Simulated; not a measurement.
# MoS2: the cell at several levels of theory, part 3 of 3

The system is a MoS2 bilayer, stacking AB', a generated structure that needn't be the ground state.

Plane waves.

**4. Relaxation with PBE-D4**

Input file input.yaml:

```yaml
crystal:
  lattice:
    - [3.1518205453, 0.0, 0.0]
    - [-1.5759102726, 2.7295566604, 0.0]
    - [0.0, 0.0, 43.3800358432]
  atoms:
    - { symbol: Mo, position: [0.3333333333, 0.6666666667, 0.2462493786] }
    - { symbol: S, position: [0.6666666667, 0.3333333333, 0.282357467] }
    - { symbol: S, position: [0.6666666667, 0.3333333333, 0.2101039357] }
    - { symbol: Mo, position: [0.0, 0.0, 0.3992088249] }
    - { symbol: S, position: [0.6666666667, 0.3333333333, 0.4353542677] }
    - { symbol: S, position: [0.6666666667, 0.3333333333, 0.3631007364] }
  periodic: [true, true, false]
kpoints:
  mp_grid: { grid: [12, 12, 1] }
hamiltonian:
  xc: pbe
  dispersion: d4
scf:
  occupations: { method: fermi_dirac, width: 0.02 }
relax:
  f_tol: 0.005
  cell: {}
output:
  write_density: true
  write_potential: true
  elf: true
  volumetric_format: npy
```

On the command line:

```console
> dft run input.yaml --threads 4 --pin off --max-ram 5529MiB --backend cpu --events-out ev --progress --plain --runs-dir out
```

Output:

```text
Warning: RAYON_NUM_THREADS=4 ignored (pool sized by the plan → 4); use --threads N
Engine: dft, aarch64-unknown-linux-gnu
Pseudopotentials: kind: paw
Pseudopotential: Mo, paw, valence charge 14, recommended cutoff 420 eV (normal), Mo.paw
Pseudopotential: S, paw, valence charge 6, recommended cutoff 420 eV (normal), S.paw
Functional definition: PBE
  parameter kappa = 0.804
  parameter beta = 0.06672455060314922
  exchange = pbe_x(kappa = kappa, mu = beta*pi^2/3)
  correlation = pbe_c(beta = beta)
Crystal: 6 atoms, lattice volume = 373.202 Å³
Basis set: ecut = 420 eV, 7237 PW (Γ), exchange–correlation on 48×48×600 points (8 copies of the dense FFT grid, shifted against one another)
Bands: 32, of which v1, the nominal top of the filled ones, is band 26 counted from 1 (25 counted from 0)
Symmetry: 12 space group operations
Space group: P-3m1 (ITA 164), of the structure as read, at distance tolerance 7.2e-5 Å
k-points: 19 of 144
Non-local potential: Mo, projectors of the file, l = 0: 3, l = 1: 2, l = 2: 2, l = 3: 1
Non-local potential: S, projectors of the file, l = 0: 2, l = 1: 2, l = 2: 2
PAW form: soft (Blöchl's): semilocal exchange-correlation on the pseudo side does not see the compensation charge
PAW one-centre angular grid: Mo, 590 points (default); XC on 64 Gauss nodes
PAW one-centre angular grid: S, 110 points (default); XC on 64 Gauss nodes
Initial density: superposition of atomic densities (neutral atoms: chi_scale 0, normalization atom), corrected by the library's trained network
Initial wavefunctions: pseudopotential atomic-orbital guess
Functional: x = pbe(κ = 0.804, μ = 0.2195149727645171), c = pbe(β = 0.06672455060314922)
SCF iter   1: F=—  HF=-13527.766782 eV  |F-HF|=—  |Δ(HF+E_count)|=         —  Δρ=3.08e-3  dr2=5.12e-2  ethr=1.77e-3  ⟨swp⟩=16.5  Hψ=5008  notcnv=0
preconditioner: auto → Resta (q_TF=auto, 1.964 Å⁻¹)  ε∞=3.2  [insulator: Δε(μ)=1.511 eV  Ē_g=7.758 eV  σ=0.020 eV  W_gap=1.00  n_scr=26 (ndim 8)  ℏωp=11.5 eV  f_vac=0.690  D(μ)=0.00/eV (n_scr^D=0)  ε∞_Penn≈3.2  vacuum switching on, ρ_ref=4.4e-3 e/Å³]
SCF iter   2: F=—  HF=-13527.778272 eV  |F-HF|=—  |Δ(HF+E_count)|=   1.15e-2  Δρ=2.06e-3  dr2=4.89e-2  ethr=9.85e-5  ⟨swp⟩=4.6  Hψ=1492  notcnv=0  defer=32
SCF iter   3: F=—  HF=-13527.775483 eV  |F-HF|=—  |Δ(HF+E_count)|=   2.79e-3  Δρ=1.37e-3  dr2=2.40e-3  ethr=9.40e-5  ⟨swp⟩=3.0  Hψ=902  notcnv=0  defer=32
SCF iter   4: F=—  HF=-13527.779763 eV  |F-HF|=—  |Δ(HF+E_count)|=   4.28e-3  Δρ=4.34e-4  dr2=1.41e-3  ethr=4.61e-6  ⟨swp⟩=3.9  Hψ=1551  notcnv=0  defer=32
SCF iter   5: F=—  HF=-13527.779688 eV  |F-HF|=—  |Δ(HF+E_count)|=   7.49e-5  Δρ=1.35e-4  dr2=1.52e-4  ethr=2.72e-6  ⟨swp⟩=2.5  Hψ=860  notcnv=0  defer=32
SCF iter   6: F=—  HF=-13527.779704 eV  |F-HF|=—  |Δ(HF+E_count)|=   1.61e-5  Δρ=6.00e-5  dr2=3.92e-5  ethr=2.93e-7  ⟨swp⟩=2.9  Hψ=1242  notcnv=0  defer=32
SCF iter   7: F=—  HF=-13527.779522 eV  |F-HF|=—  |Δ(HF+E_count)|=   1.82e-4  Δρ=4.02e-5  dr2=1.90e-5  ethr=7.53e-8  ⟨swp⟩=2.2  Hψ=860  notcnv=0  defer=32
SCF iter   8: F=—  HF=-13527.779520 eV  |F-HF|=—  |Δ(HF+E_count)|=   1.40e-6  Δρ=1.28e-5  dr2=1.54e-6  ethr=3.66e-8  ⟨swp⟩=3.2  Hψ=1178  notcnv=0  defer=32
SCF iter   9: F=—  HF=-13527.779520 eV  |F-HF|=—  |Δ(HF+E_count)|=   2.03e-7  Δρ=4.66e-6  dr2=2.26e-7  ethr=2.95e-9  ⟨swp⟩=2.4  Hψ=983  notcnv=0  defer=32
SCF iter  10: F=-13527.779520 eV  HF=-13527.779520 eV  |F-HF|=2.96e-9  |Δ(HF+E_count)|=   2.35e-8  Δρ=6.79e-7  dr2=3.64e-9  ethr=1.92e-10  ⟨swp⟩=15.0  Hψ=6263  notcnv=0
SCF 1 converged in 10 iterations: F = -13527.779520 eV  dr2 = 3.64e-9
relax step   1: F+E_penalty+E_count = -13527.77952023 eV  Δ(F+E_penalty+E_count) = +0.000e0 eV  max|allowed force component| = 2.535e-2 eV/Å  Δτ_max = 0.0000 Å  P = +0.138 N/m  Ω = 373.202 Å³  fix = [c, alpha, beta]  reactions: c +0.000 N/m  (10 SCF iters, dr2 threshold 1.00e-7 eV, accepted)
Crystal: 6 atoms, lattice volume = 374.346 Å³
Basis set: ecut = 420 eV, 7249 PW (Γ), exchange–correlation on 48×48×600 points (8 copies of the dense FFT grid, shifted against one another)
Initial density: handed on by an earlier stage of this run
Initial wavefunctions: those handed on with the density
iter 1 solved again at ethr=3.33e-5 eV; its pass at ethr=3.10e-3 eV (dr2=1.73e-2 eV) is discarded
SCF iter   1: F=—  HF=-13527.782263 eV  |F-HF|=—  |Δ(HF+E_count)|=         —  Δρ=2.53e-3  dr2=1.73e-2  ethr=3.33e-5  ⟨swp⟩=5.5  Hψ=4671  notcnv=0
preconditioner: auto → Resta (q_TF=auto, 1.963 Å⁻¹)  ε∞=3.2  [insulator: Δε(μ)=1.516 eV  Ē_g=7.766 eV  σ=0.020 eV  W_gap=1.00  n_scr=26 (ndim 8)  ℏωp=11.5 eV  f_vac=0.689  D(μ)=0.00/eV (n_scr^D=0)  ε∞_Penn≈3.2  vacuum switching on, ρ_ref=4.4e-3 e/Å³]
SCF iter   2: F=—  HF=-13527.779796 eV  |F-HF|=—  |Δ(HF+E_count)|=   2.47e-3  Δρ=1.22e-3  dr2=7.36e-3  ethr=3.32e-5  ⟨swp⟩=2.8  Hψ=933  notcnv=0  defer=6
SCF iter   3: F=—  HF=-13527.780003 eV  |F-HF|=—  |Δ(HF+E_count)|=   2.06e-4  Δρ=8.32e-4  dr2=9.30e-3  ethr=1.41e-5  ⟨swp⟩=3.4  Hψ=1302  notcnv=0  defer=4
SCF iter   4: F=—  HF=-13527.779269 eV  |F-HF|=—  |Δ(HF+E_count)|=   7.34e-4  Δρ=1.73e-4  dr2=6.72e-5  ethr=1.41e-5  ⟨swp⟩=3.2  Hψ=954  notcnv=0  defer=4
SCF iter   5: F=—  HF=-13527.779310 eV  |F-HF|=—  |Δ(HF+E_count)|=   4.15e-5  Δρ=4.80e-5  dr2=1.89e-5  ethr=1.29e-7  ⟨swp⟩=4.1  Hψ=1668  notcnv=0  defer=1
SCF iter   6: F=—  HF=-13527.779070 eV  |F-HF|=—  |Δ(HF+E_count)|=   2.40e-4  Δρ=3.11e-5  dr2=9.73e-6  ethr=3.63e-8  ⟨swp⟩=2.9  Hψ=1215  notcnv=0  defer=1
SCF iter   7: F=—  HF=-13527.779069 eV  |F-HF|=—  |Δ(HF+E_count)|=   1.06e-6  Δρ=1.32e-5  dr2=1.12e-6  ethr=1.87e-8  ⟨swp⟩=3.2  Hψ=1075  notcnv=0  defer=1
SCF iter   8: F=—  HF=-13527.779069 eV  |F-HF|=—  |Δ(HF+E_count)|=   2.26e-7  Δρ=3.21e-6  dr2=6.46e-8  ethr=2.16e-9  ⟨swp⟩=3.4  Hψ=1334  notcnv=0  defer=1
SCF iter   9: F=-13527.779069 eV  HF=-13527.779069 eV  |F-HF|=2.31e-9  |Δ(HF+E_count)|=   1.21e-8  Δρ=9.51e-7  dr2=5.92e-9  ethr=7.72e-11  ⟨swp⟩=14.4  Hψ=6057  notcnv=0
SCF 2 converged in 9 iterations: F = -13527.779069 eV  dr2 = 5.92e-9
relax step   2: F+E_penalty+E_count = -13527.77906904 eV  Δ(F+E_penalty+E_count) = +4.512e-4 eV  max|allowed force component| = 4.787e-2 eV/Å  Δτ_max = 0.0392 Å  P = -0.177 N/m  Ω = 374.346 Å³  energy of the carried Pulay correction = -3.669e-5 eV  fix = [c, alpha, beta]  (9 SCF iters, dr2 threshold 4.02e-8 eV, rejected (line search))
Crystal: 6 atoms, lattice volume = 373.671 Å³
iter 1 solved again at ethr=1.19e-5 eV; its pass at ethr=3.10e-3 eV (dr2=6.21e-3 eV) is discarded
SCF iter   1: F=—  HF=-13527.781061 eV  |F-HF|=—  |Δ(HF+E_count)|=         —  Δρ=1.54e-3  dr2=6.34e-3  ethr=1.19e-5  ⟨swp⟩=3.8  Hψ=4385  notcnv=0
preconditioner: auto → Resta (q_TF=auto, 1.964 Å⁻¹)  ε∞=3.2  [insulator: Δε(μ)=1.534 eV  Ē_g=7.769 eV  σ=0.020 eV  W_gap=1.00  n_scr=26 (ndim 8)  ℏωp=11.5 eV  f_vac=0.690  D(μ)=0.00/eV (n_scr^D=0)  ε∞_Penn≈3.2  vacuum switching on, ρ_ref=4.4e-3 e/Å³]
SCF iter   2: F=—  HF=-13527.780153 eV  |F-HF|=—  |Δ(HF+E_count)|=   9.08e-4  Δρ=7.39e-4  dr2=2.71e-3  ethr=1.19e-5  ⟨swp⟩=2.7  Hψ=956  notcnv=0  defer=6
SCF iter   3: F=—  HF=-13527.780216 eV  |F-HF|=—  |Δ(HF+E_count)|=   6.30e-5  Δρ=5.13e-4  dr2=3.51e-3  ethr=5.21e-6  ⟨swp⟩=3.6  Hψ=1343  notcnv=0  defer=4
SCF iter   4: F=—  HF=-13527.779936 eV  |F-HF|=—  |Δ(HF+E_count)|=   2.80e-4  Δρ=1.06e-4  dr2=2.57e-5  ethr=5.21e-6  ⟨swp⟩=2.9  Hψ=974  notcnv=0  defer=3
SCF iter   5: F=—  HF=-13527.780011 eV  |F-HF|=—  |Δ(HF+E_count)|=   7.49e-5  Δρ=6.60e-5  dr2=4.10e-5  ethr=4.94e-8  ⟨swp⟩=3.5  Hψ=1500  notcnv=0  defer=1
SCF iter   6: F=—  HF=-13527.780007 eV  |F-HF|=—  |Δ(HF+E_count)|=   4.10e-6  Δρ=2.01e-5  dr2=2.46e-6  ethr=4.94e-8  ⟨swp⟩=2.6  Hψ=898  notcnv=0  defer=1
SCF iter   7: F=—  HF=-13527.779767 eV  |F-HF|=—  |Δ(HF+E_count)|=   2.41e-4  Δρ=1.46e-5  dr2=1.10e-6  ethr=4.74e-9  ⟨swp⟩=3.0  Hψ=1356  notcnv=0  defer=1
SCF iter   8: F=—  HF=-13527.779766 eV  |F-HF|=—  |Δ(HF+E_count)|=   2.82e-7  Δρ=5.47e-6  dr2=1.41e-7  ethr=2.11e-9  ⟨swp⟩=2.8  Hψ=1254  notcnv=0  defer=1
SCF iter   9: F=—  HF=-13527.779766 eV  |F-HF|=—  |Δ(HF+E_count)|=   4.15e-8  Δρ=1.10e-6  dr2=7.69e-9  ethr=2.71e-10  ⟨swp⟩=2.8  Hψ=1186  notcnv=0  defer=1
SCF iter  10: F=—  HF=-13527.779766 eV  |F-HF|=—  |Δ(HF+E_count)|=  1.87e-10  Δρ=1.41e-7  dr2=1.54e-10  ethr=1.48e-11  ⟨swp⟩=3.4  Hψ=1511  notcnv=0  defer=1
SCF iter  11: F=-13527.779766 eV  HF=-13527.779766 eV  |F-HF|=6.91e-11  |Δ(HF+E_count)|=  1.09e-10  Δρ=3.29e-8  dr2=6.96e-12  ethr=1.00e-12  ⟨swp⟩=8.8  Hψ=4914  notcnv=0
SCF 3 converged in 11 iterations: F = -13527.779766 eV  dr2 = 6.96e-12
relax step   3: F+E_penalty+E_count = -13527.77976638 eV  Δ(F+E_penalty+E_count) = -2.462e-4 eV  max|allowed force component| = 3.592e-3 eV/Å  Δτ_max = 0.0153 Å  P = +0.004 N/m  Ω = 373.671 Å³  energy of the carried Pulay correction = -1.505e-5 eV  fix = [c, alpha, beta]  reactions: c +0.000 N/m  (11 SCF iters, accepted)
Initial wavefunctions: pseudopotential atomic-orbital guess (no wavefunctions were taken with the density)
iter 1 solved again at ethr=7.95e-8 eV; its pass at ethr=3.10e-3 eV (dr2=4.14e-5 eV) is discarded
SCF iter   1: F=—  HF=-13527.779783 eV  |F-HF|=—  |Δ(HF+E_count)|=         —  Δρ=1.23e-5  dr2=1.54e-8  ethr=7.95e-8  ⟨swp⟩=6.4  Hψ=8215  notcnv=0
preconditioner: auto → Resta (q_TF=auto, 1.964 Å⁻¹)  ε∞=3.2  [insulator: Δε(μ)=1.532 eV  Ē_g=7.768 eV  σ=0.020 eV  W_gap=1.00  n_scr=26 (ndim 8)  ℏωp=11.5 eV  f_vac=0.690  D(μ)=0.00/eV (n_scr^D=0)  ε∞_Penn≈3.2  vacuum switching on, ρ_ref=4.4e-3 e/Å³]
SCF iter   2: F=—  HF=-13527.779711 eV  |F-HF|=—  |Δ(HF+E_count)|=   7.23e-5  Δρ=6.22e-6  dr2=1.06e-8  ethr=2.95e-11  ⟨swp⟩=5.5  Hψ=2363  notcnv=0
SCF iter   3: F=—  HF=-13527.779760 eV  |F-HF|=—  |Δ(HF+E_count)|=   4.90e-5  Δρ=2.82e-6  dr2=8.59e-9  ethr=2.05e-11  ⟨swp⟩=3.7  Hψ=1186  notcnv=0
SCF iter   4: F=—  HF=-13527.779780 eV  |F-HF|=—  |Δ(HF+E_count)|=   2.02e-5  Δρ=5.78e-7  dr2=1.34e-10  ethr=1.65e-11  ⟨swp⟩=2.9  Hψ=960  notcnv=0
SCF iter   5: F=—  HF=-13527.779783 eV  |F-HF|=—  |Δ(HF+E_count)|=   2.74e-6  Δρ=8.48e-8  dr2=5.53e-11  ethr=1.00e-12  ⟨swp⟩=3.7  Hψ=1373  notcnv=0
SCF iter   6: F=—  HF=-13527.779783 eV  |F-HF|=—  |Δ(HF+E_count)|=   1.08e-8  Δρ=4.33e-8  dr2=1.95e-11  ethr=1.00e-12  ⟨swp⟩=1.3  Hψ=666  notcnv=0
SCF iter   7: F=—  HF=-13527.779783 eV  |F-HF|=—  |Δ(HF+E_count)|=   1.14e-8  Δρ=5.37e-8  dr2=1.92e-11  ethr=1.00e-12  ⟨swp⟩=12.0  Hψ=4483  notcnv=0
SCF iter   8: F=-13527.779783 eV  HF=-13527.779783 eV  |F-HF|=2.76e-10  |Δ(HF+E_count)|=   3.26e-9  Δρ=9.00e-9  dr2=3.33e-13  ethr=1.00e-12  ⟨swp⟩=7.3  Hψ=3597  notcnv=0
SCF 4 converged in 8 iterations: F = -13527.779783 eV  dr2 = 3.33e-13
relax step   4: F+E_penalty+E_count = -13527.77978312 eV  Δ(F+E_penalty+E_count) = -1.674e-5 eV  max|allowed force component| = 3.593e-3 eV/Å  Δτ_max = 0.0000 Å  P = +0.004 N/m  Ω = 373.671 Å³  fix = [c, alpha, beta]  reactions: c +0.000 N/m  stress off target by 4.46e-3 N/m on what of the cell is left free  SCF on the basis re-selected at this cell (its energy is not comparable with the rows above)  (8 SCF iters)
basis re-selected at this cell: Δ(F+E_penalty+E_count) = -1.674e-5 eV, ΔP = -0.000 N/m vs the last step (what re-selecting the basis moved, of the pressure what is left beyond the Pulay correction that the steps carried, after the strain that the cell walked since its last selection, with what the two solves' SCF thresholds leave and, on support functions, any second-order correction that the steps lacked; it is no measure of the basis error at this ecutwfc). This SCF's stress stands 4.46e-3 N/m from its target on what of the cell is left free (relax.cell.stress_2d_tol is 5.00e-2 N/m) and its largest allowed force component is 3.59e-3 eV/Å (relax.f_tol is 5.00e-3 eV/Å): within both
SCF converged after 8 iterations
Free energy (F): -13527.779783 eV
Harris-Foulkes:  -13527.779783 eV  (|F-HF|=2.76e-10)
Internal energy: -13527.779783 eV  (E = F + TS)
E sigma→0 (E₀):  -13527.779783 eV
Fermi energy:    -4.934370 eV
--- Per-component energies (eV) ---
  E_band       = -1152.137441
  E_kinetic    = 1313.072043
  E_local      = -196667.038263  (includes V_loc(G=0)·N_el)
  E_nonlocal   = 398.376353
  E_hartree    = 97460.316336
  E_xc         = -757.343222
  E_vxc        = -810.411755  (∫ρ·V_xc dr)
  E_paw        = -8803.132577  (= ΣΔE_a)
  E_vpaw       = -306.768668  (= ΣTr[D̂ρ^β])
  E_aug_tail   = 0.000077  (compensation charges beyond the density's cutoff)
  E_ewald      = 93530.172805
  E_disp       = -2.203335  (pairwise vdW)
  E_smearing   = -0.000000  (= −TS)
  E_closure    = 0.000000  (closes the sum)
  Σ components = -13527.779783   (vs F -13527.779783, Δ=0.00e0)
--- Forces (eV/Å), atoms counted from 1 ---
  atom   1  Mo     0.00000000    -0.00000000    -0.00359262
  atom   2  S      0.00000000     0.00000000     0.00309064
  atom   3  S      0.00000000     0.00000000     0.00146744
  atom   4  Mo    -0.00000000     0.00000000     0.00359262
  atom   5  S     -0.00000000    -0.00000000    -0.00146744
  atom   6  S     -0.00000000    -0.00000000    -0.00309064
  max |Σ_I F_I| component: 9.25e-18 eV/Å
--- 2D stress c σ (N/m, compression-positive) ---
        0.004456      -0.000000      -0.000000
        0.000000       0.004456       0.000000
       -0.000000       0.000000       0.000000
  P = ½ c Tr σ = 0.0045 N/m
--- Band table (eV; the first three rows and the last of 19) ---
  k-point 0: bands = ["-66.7562", "-66.7562", "-40.9155", "-40.9155", "-40.6729", "-40.6729", "-40.6729", "-40.6729", "-20.1335", "-20.0790", "-18.8362", "-18.7444", "-11.7695", "-11.4873", "-8.5114", "-8.5114", "-8.5069", "-8.5069", "-8.1452", "-7.4298", "-7.3866", "-7.3866", "-7.3782", "-7.3782", "-6.1677", "-5.6840", "-3.1034", "-3.1034", "-3.0717", "-3.0717", "-2.8661", "-2.8661"]
  k-point 1: bands = ["-66.7534", "-66.7534", "-40.9099", "-40.9099", "-40.7010", "-40.7010", "-40.6792", "-40.6792", "-20.0272", "-19.9725", "-18.7908", "-18.7012", "-11.6492", "-11.3667", "-8.7487", "-8.7406", "-8.4597", "-8.4006", "-8.3955", "-8.0580", "-7.5558", "-7.5467", "-7.2340", "-6.9273", "-6.1897", "-5.7604", "-3.2633", "-3.2086", "-3.1733", "-3.0498", "-2.9944", "-2.9470"]
  k-point 2: bands = ["-66.7457", "-66.7457", "-40.8948", "-40.8948", "-40.7771", "-40.7771", "-40.6966", "-40.6966", "-19.7245", "-19.6697", "-18.6618", "-18.5785", "-11.3432", "-11.0683", "-9.2981", "-9.2719", "-9.0217", "-8.7628", "-8.0927", "-8.0849", "-7.9528", "-7.9429", "-7.2184", "-6.8352", "-6.3526", "-6.0747", "-3.7268", "-3.4864", "-3.3132", "-3.2646", "-3.2180", "-3.1651"]
  k-point 18: bands = ["-66.7086", "-66.7086", "-40.9795", "-40.9795", "-40.9332", "-40.9332", "-40.8220", "-40.8220", "-17.9075", "-17.8498", "-17.8388", "-17.8009", "-11.4198", "-11.4198", "-10.5832", "-10.5832", "-10.0496", "-10.0496", "-9.6446", "-9.3695", "-8.8480", "-8.8480", "-8.2994", "-7.9290", "-5.9269", "-5.9269", "-4.1522", "-4.1522", "-2.8971", "-2.8971", "-2.4331", "-2.1749"]
--- Relaxed structure (3 steps of the walk, 2 accepted, 1 SCFs on fresh bases) ---
  F+E_penalty+E_count = -13527.77978312 eV   max|allowed force component| = 3.593e-3 eV/Å   (the final SCF, on the basis selected at the relaxed cell)
  cell:  # Å, volume = 373.6708 Å³
    - [3.153801110848638, -2.888569865617477e-11, 9.139409626872584e-98]
    - [-1.5769005553993032, 2.7312718804929457, -1.4143831354272005e-97]
    - [1.2579013033791099e-96, -1.5215875843042702e-96, 43.3800358432]
  atoms:
    - { symbol: Mo, position: [0.33333333333333326, 0.6666666666666666, 0.24593244213885057] }
    - { symbol: S, position: [0.6666666666666665, 0.33333333333333326, 0.2820040436080329] }
    - { symbol: S, position: [0.6666666666666665, 0.33333333333333326, 0.20983144641947343] }
    - { symbol: Mo, position: [-4.111937129800026e-18, 1.8503717076002968e-17, 0.39952576129448264] }
    - { symbol: S, position: [0.6666666666666665, 0.33333333333333326, 0.4356267570138598] }
    - { symbol: S, position: [0.6666666666666665, 0.33333333333333326, 0.36345415982530027] }
```

Run time: 23 s. Hardware: 4 threads of Arm Neoverse V1, shared host; peak memory 0.84 GiB.

The path of the relaxation:

```csv
step,energy change (meV/atom),largest force (eV/Å),area (Å²/atom)
1,0.0,0.0253,1.434
2*,0.1,0.0479,1.438
3,0.0,0.0036,1.436
4,0.0,0.0036,1.436
```

A star marks a trial step that the optimiser took back.

The table lists every geometry solved, with passes on a fresh basis, whose energies don't compare exactly with the rows above.

|  | before | after | change |
| --- | --- | --- | --- |
| a (Å) | 3.152 | 3.154 | +0.06 % |
| area (Å²/atom) | 1.434 | 1.436 | +0.13 % |
| shortest distance (Å) | 2.401 | 2.401 | -0.01 % |
| thickness (Å) | 9.771 | 9.795 | +0.024 Å |

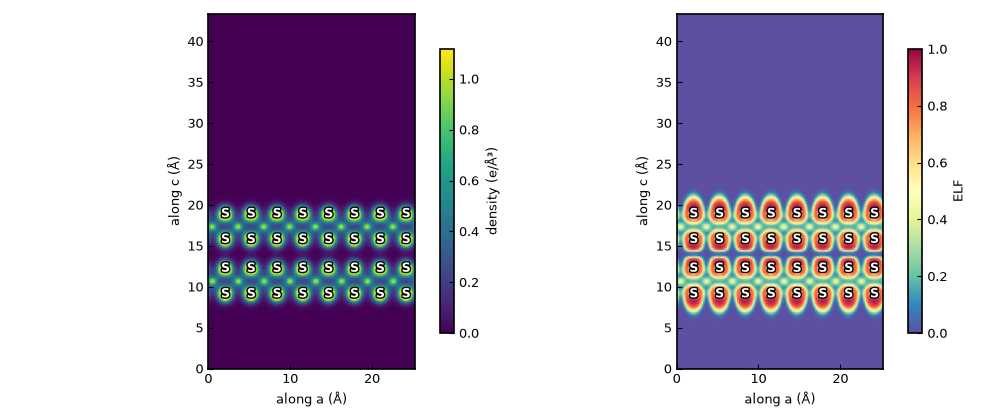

Density (left) and ELF (right) in a lattice plane of the grid's cell (edges 3.15 and 43.38 Å, at 0.333 of the third edge), which holds S. Only atoms in the plane are labelled; the density scale stops at 1.12 e/Å³. Both are smooth fields of the valence electrons: close to the nuclei they are not physical.

The highest ELF values outside the cores: 0.96 beside S, off the lines to its neighbours, 0.9 Å from S; 0.87 on the S–Mo line, 0.8 Å from S; 0.45 between the atoms, 1.8 Å from Mo.

**5. All levels compared**

This closing draws on all 3 parts.

```
       level  a (Å)  area (Å²/atom)  SCF geometries
  PBE-D3(BJ)  3.152           1.434               8
r2SCAN+rVV10  3.172           1.452               6
      PBE-D4  3.154           1.436               4
```

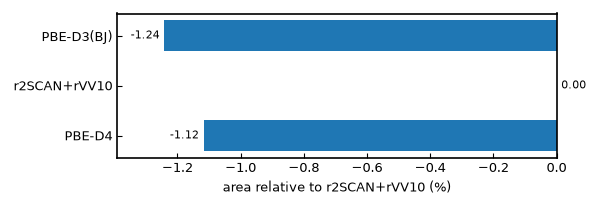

Relaxed area of each level against r2SCAN+rVV10.

From the start to the first minimum the area moved by -17.4 %. PBE-D3(BJ) gives the smallest cell and r2SCAN+rVV10 the largest; they differ by 1.3 % in area, a mean of 0.6 % in length.
